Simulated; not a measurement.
# Density of states of liquid 53SiO₂-47Li₂O (mol %) at 2000 K

Liquid 53SiO₂-47Li₂O (mol %) at 2000 K. The cell, 102 atoms, is a snapshot of molecular dynamics with a classical force field. A PBE calculation by the program (a plane-wave cutoff of 420 eV and the Γ point alone). The curves show what each element contributes.

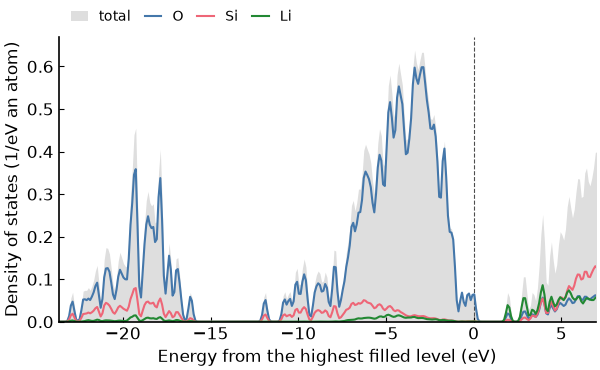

The gap between the highest filled and the lowest empty level is 2.0 eV. Only the Γ point was run; other k-points may narrow this a little. The uppermost 1.5 eV of filled states are almost all O p. The coloured curves come from projections on atomic orbitals, which miss part of the empty states. The lone peak at 2.0 eV is a single level: the Γ point catches only the bottom of that band, and more k-points would fill the empty stretch above it. PBE as a rule gives too small a gap. This cell is one sample of the disorder; single levels at the edges of the gap, and with them its width, differ from sample to sample.

Cost of the run (SCF and DOS, PBE, Li16Si9O26, 102 atoms, k-mesh 1×1×1, cutoff 420 eV): 15 s of wall time on 4 threads of Arm Neoverse V2, shared host.
